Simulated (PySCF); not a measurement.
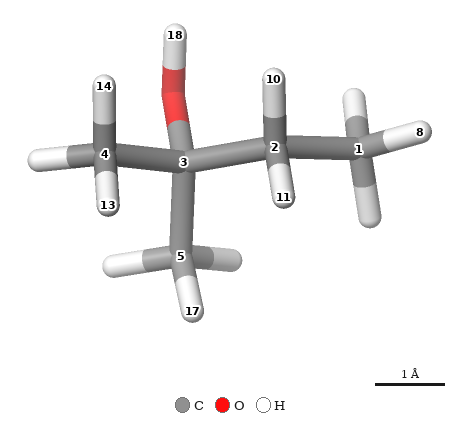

This is the input geometry for a relaxation of C5H12O. A stick model, seen at a tilt.

The start comes from MMFF94s.

These are results of PBE0-D3(BJ)/def2-SVP geometry optimisation, gas phase in PySCF 2.14.0, density-fitted response routines, not measurements.

```xyz
18

C     1.9588   -0.5883    0.4396
C     0.9870    0.3640   -0.2481
C    -0.4913   -0.0664   -0.1729
C    -1.3626    0.9199   -0.9572
C    -0.9955   -0.1676    1.2674
O    -0.6412   -1.3561   -0.7699
H     1.8714   -1.6046    0.0438
H     2.9880   -0.2525    0.2755
H     1.7921   -0.6196    1.5202
H     1.2877    0.4291   -1.3018
H     1.1078    1.3660    0.1814
H    -2.4094    0.5950   -0.9659
H    -1.3145    1.9273   -0.5312
H    -1.0481    0.9718   -2.0059
H    -2.0609   -0.4258    1.2878
H    -0.4849   -0.9662    1.8159
H    -0.8598    0.7741    1.8090
H    -0.3248   -1.3000   -1.6878
```

Where does the relaxation end?

Answer. The largest move after the best rigid fit is that of H7, 0.070 Å. By element the largest moves are H 0.070 Å, O 0.037 Å, C 0.021 Å. Among the contacts that change: C3–O6 1.429 → 1.420 Å, O6–H18 0.972 → 0.964 Å, C2–H10 1.098 → 1.106 Å, C3–C5 1.529 → 1.522 Å. Among the angles between lasting bonds that change: C1–C2–H10 107.2° → 109.4°, C5–C3–O6 107.4° → 105.4°. The energy falls by 4.01 kJ/mol in 7 geometry steps. Largest force component: 0.51 eV/Å at the start, 0.0053 eV/Å at the end. The run took roughly 70 core-seconds on a shared host.

Step by step:

```csv
step,"E − E(0), kJ/mol","largest force component, eV/Å"
0,0.00,0.5054
1,-1.06,0.2031
2,-2.27,0.0968
3,-3.01,0.1087
4,-3.69,0.1391
5,-3.92,0.0909
6,-4.00,0.0143
7,-4.01,0.0053
```

Final geometry:

```xyz
18

C     1.9568   -0.5803    0.4430
C     0.9851    0.3688   -0.2375
C    -0.4891   -0.0669   -0.1795
C    -1.3498    0.9218   -0.9625
C    -0.9892   -0.1824    1.2532
O    -0.6336   -1.3658   -0.7349
H     1.8093   -1.6064    0.0750
H     2.9997   -0.2889    0.2478
H     1.8190   -0.5963    1.5347
H     1.2580    0.4698   -1.3046
H     1.0735    1.3832    0.1879
H    -2.3980    0.5883   -0.9692
H    -1.3057    1.9319   -0.5274
H    -1.0057    0.9951   -2.0080
H    -2.0552   -0.4531    1.2574
H    -0.4429   -0.9694    1.7914
H    -0.8647    0.7678    1.7930
H    -0.3675   -1.3174   -1.6599
```

After the run, drawn alike:

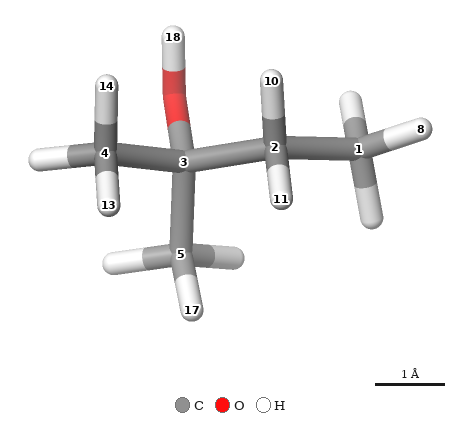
